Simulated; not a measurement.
BHClF3: several calculations on one system

**1. Relaxation**

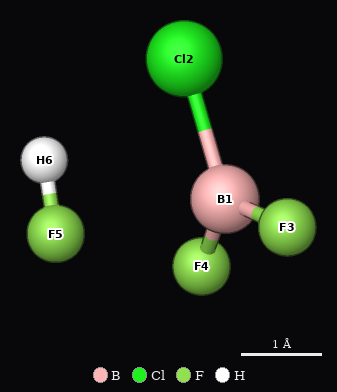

This is the input geometry for a relaxation of BHClF₃. A ball-and-stick model, seen at a tilt.

The run was meant to prepare an end point of a later path (reaction) calculation, from a guessed geometry; whether the relaxed structure still is that end point isn't judged here.

All numbers below come from RKS BLYP-D4/def2-SVP.

The input:
```yaml
crystal:
  periodic: [false, false, false]
  atoms:
    - { symbol: B, position_ang: [-0.009953, 0.275426, 0.077188] }
    - { symbol: Cl, position_ang: [-0.026772, 0.627555, 1.876729] }
    - { symbol: F, position_ang: [1.146132, 0.244991, -0.558198] }
    - { symbol: F, position_ang: [-1.154315, 0.214854, -0.575554] }
    - { symbol: F, position_ang: [0.050945, -2.181689, 0.619955] }
    - { symbol: H, position_ang: [0.114263, -1.910337, 1.51058] }
basis:
  gaussian: { orbitals: def2-SVP }
hamiltonian:
  xc: blyp
  dispersion: d4
relax:
  f_tol: 0.03
  max_steps: 50
```

Run as
```bash
dft run input.yaml --threads 1 --pin off --max-ram 2048MiB --backend cpu --events-out ev --progress --plain --runs-dir out
```

Q: Predict the outcome.

A: F5 moves most after the best rigid fit: 0.11 Å. Largest moves by element: F 0.11 Å, H 0.11 Å, B 0.07 Å, Cl 0.06 Å. Near-neighbour distances that change, for instance: B1–Cl2 1.834 → 1.798 Å, F5–H6 0.933 → 0.944 Å. After 4 accepted moves (5 points after the start) the energy has fallen by 0.69 kcal/mol. The largest force component goes from 0.8 to 0.016 eV/Å. The line search rejected the trial step at point 2 of the run, counted from 0. Cost: 13 s on 1 thread of Arm Neoverse V2 (shared host), peak memory 0.14 GiB.

Step by step:

```tsv
step	E − E(0), kcal/mol	largest force component, eV/Å	note
0	0.00	0.7981	
1	-0.53	0.3838	
2	-0.11	0.6216	rejected
3	-0.63	0.1873	
4	-0.66	0.0640	
5	-0.69	0.0165
```

The structure at the end:

```xyz
6

B    -0.0016    0.2102    0.1074
Cl   -0.0091    0.5714    1.8685
F     1.1464    0.2275   -0.5502
F    -1.1511    0.1566   -0.5455
F     0.0704   -2.0765    0.5811
H     0.0653   -1.8185    1.4894
```

The end point in the same view:

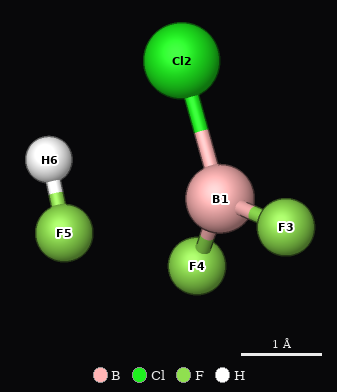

Limits of the set-up: the start holds two separate molecules, 2.5 Å apart at their closest, whose relative position is a soft coordinate.

**2. Relaxation**

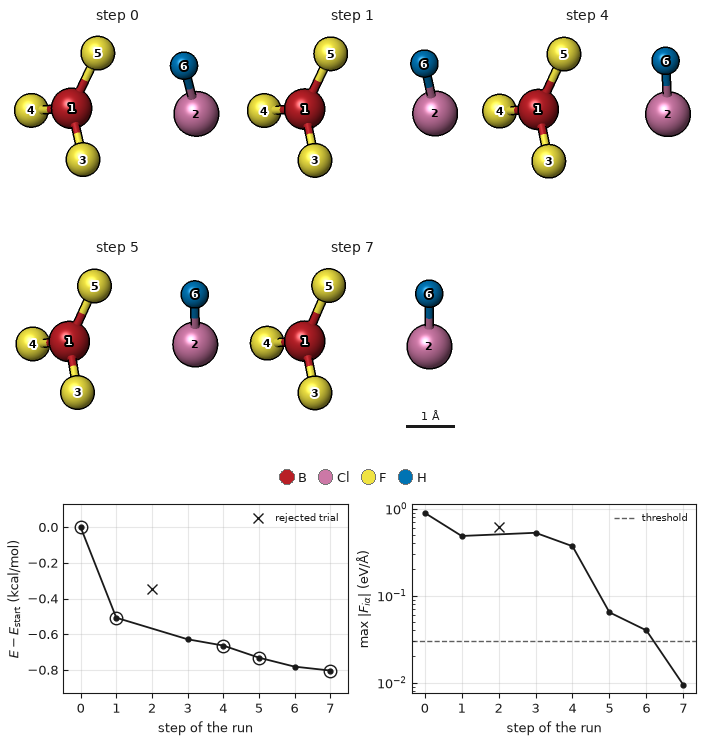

Frames of a relaxation of BHClF3, marked on the history of the run. The picture is a ball-and-stick view, seen at a tilt.

The run was meant to prepare an end point of a later path (reaction) calculation, from a guessed geometry; whether the relaxed structure still is that end point isn't judged here.

The calculation used RKS BLYP-D4/def2-SVP.

Input file:
```yaml
crystal:
  periodic: [false, false, false]
  atoms:
    - { symbol: B, position_ang: [0.003564, -0.412138, -0.421114] }
    - { symbol: Cl, position_ang: [0.006544, 0.108522, 2.593784] }
    - { symbol: F, position_ang: [1.15271, 0.200128, -0.654908] }
    - { symbol: F, position_ang: [-1.146317, 0.166576, -0.726284] }
    - { symbol: F, position_ang: [0.006784, -1.656076, 0.051279] }
    - { symbol: H, position_ang: [0.097016, -1.136212, 2.107943] }
basis:
  gaussian: { orbitals: def2-SVP }
hamiltonian:
  xc: blyp
  dispersion: d4
relax:
  f_tol: 0.03
  max_steps: 50
```

Run as
```bash
dft run input.yaml --threads 1 --pin off --max-ram 2048MiB --backend cpu --events-out ev --progress --plain --runs-dir out
```

Question: What happens along the run?

Answer: Over 6 accepted moves (7 points after the start) the energy falls by 0.80 kcal/mol. Largest force component: 0.9 eV/Å at the start, 0.0094 eV/Å at the end. The line search rejected the trial step at point 2 of the run, counted from 0. The atom that moves furthest after the best rigid fit is H6 (0.27 Å). By element the largest moves are H 0.27 Å, F 0.12 Å, B 0.05 Å, Cl 0.05 Å. Some distances before and after: Cl2–H6 1.339 → 1.302 Å. The run took 16 s on 1 thread of Arm Neoverse V2 (shared host), peak memory 0.14 GiB. From step 0 to 1: H6 moves most (0.15 Å), energy −0.51 kcal/mol. From step 1 to 4: H6 moves most (0.15 Å), energy −0.16 kcal/mol. From step 4 to 5: Cl and F atoms move most (0.08 Å), energy −0.07 kcal/mol. From step 5 to 7: Cl2 moves most (0.07 Å), energy −0.07 kcal/mol.

```
step  E − E(0), kcal/mol  largest force component, eV/Å      note
   0                0.00                         0.8957          
   1               -0.51                         0.4856          
   2               -0.35                         0.6085  rejected
   3               -0.63                         0.5284          
   4               -0.66                         0.3705          
   5               -0.73                         0.0643          
   6               -0.78                         0.0399          
   7               -0.80                         0.0094
```

**3. Path**

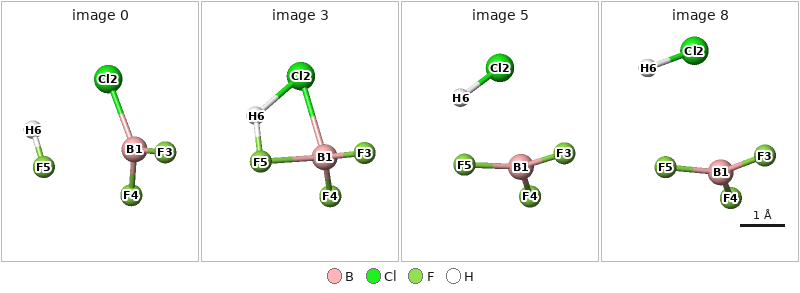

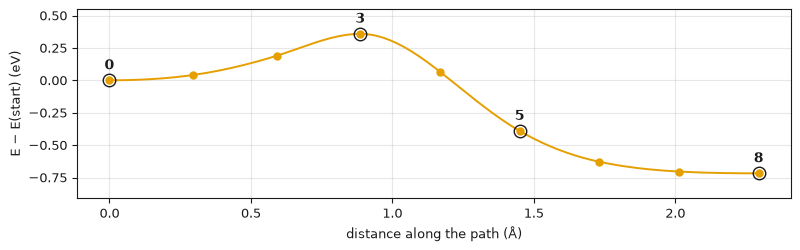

NEB run on BHClF$_{3}$, made up at the start of BClF2 and HF. Images are numbered from 0 (start) to 8 (end). Style: ball-and-stick. Shown at a tilt.

The calculation used RKS BLYP-D4/def2-SVP. Run with 7 movable images; climbing image; force threshold 0.05 eV/Å; iteration limit 60; starting path through a guess of the saddle point.

Q: What happens along the path, and what is the barrier?

A: Breaking: B1–Cl2 (1.80 → 2.05 at the top → 3.06 Å), F5–H6 (0.94 → 1.15 at the top → 2.49 Å). Forming: B1–F5 (2.34 → 1.59 at the top → 1.33 Å), Cl2–H6 (2.42 → 1.62 at the top → 1.30 Å). The highest point, image 3, lies 0.36 eV above the start and 1.08 eV above the end; the end is at −0.72 eV relative to the start. The band is converged. At the top, the vibrational analysis gives one imaginary mode (733i cm⁻¹), as a transition state must have.

Limits of the set-up: the start holds two separate molecules, 2.3 Å apart at their closest, whose relative position is a soft coordinate.
